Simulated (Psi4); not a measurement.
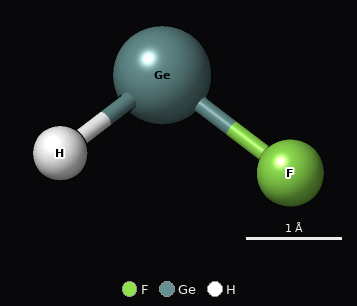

Fig. 1: The structure as given in the input (ball-and-stick view, seen at an oblique angle). Sticks mark near contacts. Bond lengths as drawn: F–Ge 1.76 Å and Ge–H 1.61 Å.

# Single-point calculation of GeHF

The run: single-point calculation of GeHF. Method and program: r2SCAN/def2-TZVP, RKS (Psi4 1.11).

The geometry comes from this level: PBE0-D4/def2-TZVP.

Input file (calc.dat)
```
memory 1600 mb

molecule {
  0 1
  F      0.672100     1.012600     0.469700
  Ge    -0.657900     0.195200    -0.335600
  H     -0.025200    -1.272700    -0.147400
  symmetry c1
}

set globals {
  basis         def2-TZVP
  scf_type      df
  diis_max_vecs 4
}

E, wfn = energy('r2scan', return_wfn=True)
print_variables()
```

Hardware: 1 thread of Intel Xeon (Sapphire Rapids), 16 GiB of memory available, shared host.

Launched with:
```bash
psi4 -i calc.dat -o calc.out -n 1
```

Output
```
Psi4 1.11 release

   => Loading Basis Set <=

    Name: DEF2-TZVP
    Role: ORBITAL
    Keyword: BASIS

         ---------------------------------------------------------
                                   SCF
                              RKS Reference
                        1 Threads,   1525 MiB Core
         ---------------------------------------------------------

  ==> Geometry <==

    Molecular point group: c1
    Full point group: Cs

    Geometry (in Angstrom), charge = 0, multiplicity = 1:

       Center              X                  Y                   Z               Mass
    ------------   -----------------  -----------------  -----------------  -----------------
         F            1.231923120190     0.670657292439    -0.000000000000    18.998403162730
         GE          -0.321046098936    -0.150218736233     0.000000000000    73.921177761000
         H            0.324990584252    -1.624361044145    -0.000000000000     1.007825032230

  Running in c1 symmetry.

  Rotational constants: A =      6.59596  B =      0.35963  C =      0.34104 [cm^-1]
  Rotational constants: A = 197741.99294  B =  10781.45790  C =  10224.01539 [MHz]
  Nuclear repulsion =   99.212640357430828

  Charge       = 0
  Multiplicity = 1
  Electrons    = 42
  Nalpha       = 21
  Nbeta        = 21

  ==> Algorithm <==

  SCF Algorithm Type is DF.
  DIIS enabled.
  MOM disabled.
  Fractional occupation disabled.
  Guess Type is SAD.
  Energy threshold   = 1.00e-06
  Density threshold  = 1.00e-06
  Integral threshold = 1.00e-12

  ==> Primary Basis <==

  Basis Set: DEF2-TZVP
    Blend: DEF2-TZVP
    Number of shells: 31
    Number of basis functions: 85
    Number of Cartesian functions: 97
    Spherical Harmonics?: true
    Max angular momentum: 3

  ==> DFT Potential <==

   => LibXC <=

    Version 7.1.2

   => Composite Functional: R2SCAN <=

    r2SCAN Meta-GGA XC Functional  (0.1021/acs.jpclett.0c02405)

    Deriv               =              1
    GGA                 =           TRUE
    Meta                =           TRUE

    Exchange Hybrid     =          FALSE
    MP2 Hybrid          =          FALSE

   => Exchange Functionals <=

    1.0000   XC_MGGA_X_R2SCAN

   => Correlation Functionals <=

    1.0000   XC_MGGA_C_R2SCAN

   => LibXC Density Thresholds  <==

    XC_MGGA_C_R2SCAN:  1.00E-15
    XC_MGGA_X_R2SCAN:  1.00E-11

   => Molecular Quadrature <=

    Radial Scheme          =       TREUTLER
    Pruning Scheme         =           NONE
    Nuclear Scheme         =       TREUTLER

    Blocking Scheme        =         OCTREE
    BS radius alpha        =              1
    Pruning alpha          =              1
    Radial Points          =             75
    Spherical Points       =            302
    Total Points           =          64994
    Total Blocks           =            550
    Max Points             =            256
    Max Functions          =             84
    Weights Tolerance      =       1.00E-15

   => Loading Basis Set <=

    Name: (DEF2-TZVP AUX)
    Role: JKFIT
    Keyword: DF_BASIS_SCF

  ==> Integral Setup <==

  DFHelper Memory: AOs need 0.022 GiB; user supplied 0.794 GiB.
  SCF_SUBTYPE=INCORE selected. In-core MEM_DF algorithm will be used.
  Using in-core AOs.

  ==> MemDFJK: Density-Fitted J/K Matrices <==

    J tasked:                   Yes
    K tasked:                    No
    wK tasked:                   No
    Memory [MiB]:               813
    Algorithm:                 Core
    Schwarz Cutoff:           1E-12
    Mask sparsity (%):       0.5260
    Fitting Condition:        1E-10

   => Auxiliary Basis Set <=

  Basis Set: (DEF2-TZVP AUX)
    Blend: DEF2-UNIVERSAL-JKFIT
    Number of shells: 91
    Number of basis functions: 361
    Number of Cartesian functions: 484
    Spherical Harmonics?: true
    Max angular momentum: 5

  Cached 100.0% of DFT collocation blocks in 0.324 [GiB].

  Minimum eigenvalue in the overlap matrix is 8.2719041980E-03.
  Reciprocal condition number of the overlap matrix is 2.0011175371E-03.
    Using symmetric orthogonalization.

  ==> Pre-Iterations <==

  SCF Guess: Superposition of Atomic Densities via on-the-fly atomic UHF (no occupation information).

   -------------------------
    Irrep   Nso     Nmo
   -------------------------
     A         85      85
   -------------------------
    Total      85      85
   -------------------------

  ==> Iterations <==

                           Total Energy        Delta E     RMS |[F,P]|

   @DF-RKS iter SAD: -2174.04137748514313   -2.17404e+03   0.00000e+00
   @DF-RKS iter   1: -2176.00043546771758   -1.95906e+00   3.57928e-02 DIIS/ADIIS
   @DF-RKS iter   2: -2171.36446213101408    4.63597e+00   8.07969e-02 DIIS/ADIIS
   @DF-RKS iter   3: -2177.29460849920179   -5.93015e+00   1.24247e-02 DIIS/ADIIS
   @DF-RKS iter   4: -2177.43820742750950   -1.43599e-01   1.19255e-03 DIIS/ADIIS
   @DF-RKS iter   5: -2177.43877040000007   -5.62972e-04   7.40594e-04 DIIS/ADIIS
   @DF-RKS iter   6: -2177.44006525293707   -1.29485e-03   1.14756e-04 DIIS/ADIIS
   @DF-RKS iter   7: -2177.44011061262199   -4.53597e-05   2.16121e-05 DIIS
   @DF-RKS iter   8: -2177.44011248631932   -1.87370e-06   9.30071e-06 DIIS
   @DF-RKS iter   9: -2177.44011279895994   -3.12641e-07   1.54754e-06 DIIS
   @DF-RKS iter  10: -2177.44011279593815    3.02180e-09   2.04806e-06 DIIS
   @DF-RKS iter  11: -2177.44011280680388   -1.08657e-08   4.73457e-07 DIIS
  Energy and wave function converged.

  ==> Post-Iterations <==

   Electrons on quadrature grid:
      Ntotal   =   41.9999936948 ; deviation = -6.305e-06

    Orbital Energies [Eh]
    ---------------------

    Doubly Occupied:

       1A   -398.179719     2A    -49.617839     3A    -44.110474
       4A    -44.107752     5A    -44.106163     6A    -24.459692
       7A     -6.187815     8A     -4.346396     9A     -4.338040
      10A     -4.331451    11A     -1.172083    12A     -1.154559
      13A     -1.150230    14A     -1.149415    15A     -1.142982
      16A     -1.087113    17A     -0.500966    18A     -0.379974
      19A     -0.371561    20A     -0.356060    21A     -0.234177

    Virtual:

      22A     -0.130769    23A     -0.020494    24A      0.044768
      25A      0.174863    26A      0.178113    27A      0.226226
      28A      0.241346    29A      0.262489    30A      0.278722
      31A      0.313303    32A      0.362798    33A      0.423853
      34A      0.453363    35A      0.606861    36A      0.676781
      37A      0.697970    38A      0.865637    39A      0.874804
      40A      0.874820    41A      0.915574    42A      0.966048
      43A      0.969804    44A      0.992218    45A      1.012504
      46A      1.017202    47A      1.103502    48A      1.120438
      49A      1.233862    50A      1.311734    51A      1.804955
      52A      1.810236    53A      2.024889    54A      2.055055
      55A      2.177603    56A      2.336916    57A      2.391586
      58A      2.427527    59A      2.514444    60A      2.638622
      61A      2.663404    62A      2.695500    63A      2.727039
      64A      2.865846    65A      3.293405    66A      3.328664
      67A      3.438814    68A      3.661656    69A      3.893786
      70A      3.985078    71A      4.520734    72A      5.344095
      73A      6.987231    74A      6.987484    75A      6.987697
      76A      6.993255    77A      7.022030    78A      7.029682
      79A      7.063876    80A      8.362539    81A      8.372324
      82A      8.584676    83A      8.602344    84A      8.947685
      85A     56.897138

    Final Occupation by Irrep:
              A
    DOCC [    21 ]
    NA   [    21 ]
    NB   [    21 ]

  @DF-RKS Final Energy: -2177.44011280680388

   => Energetics <=

    Nuclear Repulsion Energy =             99.2126403574308284
    One-Electron Energy =               -3232.5540012831716012
    Two-Electron Energy =                1045.7336313288660676
    DFT Exchange-Correlation Energy =     -89.8323832099290343
    Empirical Dispersion Energy =           0.0000000000000000
    VV10 Nonlocal Energy =                  0.0000000000000000
    Total Energy =                      -2177.4401128068038815

Computation Completed

Properties will be evaluated at   0.000000,   0.000000,   0.000000 [a0]

Properties computed using the SCF density matrix

 Multipole Moments:

 ------------------------------------------------------------------------------------
     Multipole            Electronic (a.u.)      Nuclear  (a.u.)        Total (a.u.)
 ------------------------------------------------------------------------------------

 L = 1.  Multiply by 2.5417464519 to convert [e a0] to [Debye]
 Dipole X            :         -2.7747169            2.1520645           -0.6226524
 Dipole Y            :          0.4556653           -0.7472827           -0.2916174
 Dipole Z            :          0.0000000           -0.0000000            0.0000000
 Magnitude           :                                                    0.6875585

 ------------------------------------------------------------------------------------

	total time  =          4 seconds =       0.07 minutes

  Variable Map:
  ----------------------------------------------------------------------------
  "CURRENT ENERGY"              =>   -2177.440112806804
  "CURRENT REFERENCE ENERGY"    =>   -2177.440112806804
  "DD SOLVATION ENERGY"         =>       0.000000000000
  "DFT FUNCTIONAL TOTAL ENERGY" =>   -2177.440112806804
  "DFT TOTAL ENERGY"            =>   -2177.440112806804
  "DFT VV10 ENERGY"             =>       0.000000000000
  "DFT XC ENERGY"               =>     -89.832383209929
  "GRID ELECTRONS ALPHA"        =>      20.999996847421
  "GRID ELECTRONS BETA"         =>      20.999996847421
  "GRID ELECTRONS TOTAL"        =>      41.999993694841
  "NUCLEAR REPULSION ENERGY"    =>      99.212640357431
  "ONE-ELECTRON ENERGY"         =>   -3232.554001283172
  "PCM POLARIZATION ENERGY"     =>       0.000000000000
  "PE ENERGY"                   =>       0.000000000000
  "SCF ITERATION ENERGY"        =>   -2177.440112806804
  "SCF ITERATIONS"              =>      11.000000000000
  "SCF TOTAL ENERGY"            =>   -2177.440112806804
  "TWO-ELECTRON ENERGY"         =>    1045.733631328866
  "XC GRID RADIAL POINTS"       =>      75.000000000000
  "XC GRID SPHERICAL POINTS"    =>     302.000000000000
  "XC GRID TOTAL POINTS"        =>   64994.000000000000

  Array Variable Map:
  ----------------------------------------------------------------------------
  "CURRENT DIPOLE"              =>      -0.622652383780 ... 0.000000000000 1 by 3
  "SCF DIPOLE"                  =>      -0.622652383780 ... 0.000000000000 1 by 3
  "SCF TOTAL ENERGIES"          =>   -2174.041377485143 ... -2177.440112806804 1 by 12

    Psi4 run time: 0:00:04.28
```

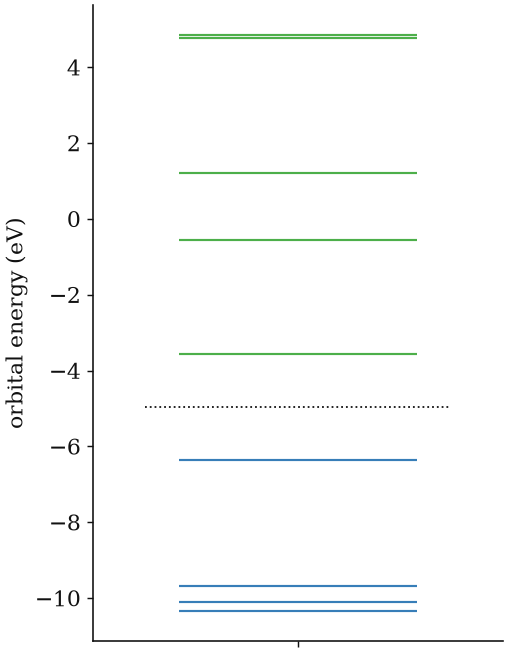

Fig. 2: Orbital energies near the frontier; the dotted line parts filled from empty levels, and levels within 0.02 eV of each other stand side by side. Highest filled −6.37 eV, lowest empty −3.56 eV, 2.81 eV apart.

Key numbers

| quantity | value |
| --- | --- |
| outcome | converged |
| total energy | −2177.440113 hartree |
| basis functions | 85 |
| HOMO | −6.37 eV |
| LUMO | −3.56 eV |
| dipole moment | 1.75 D |
| wall time | 5.4 s |
| peak memory | 0.59 GiB |
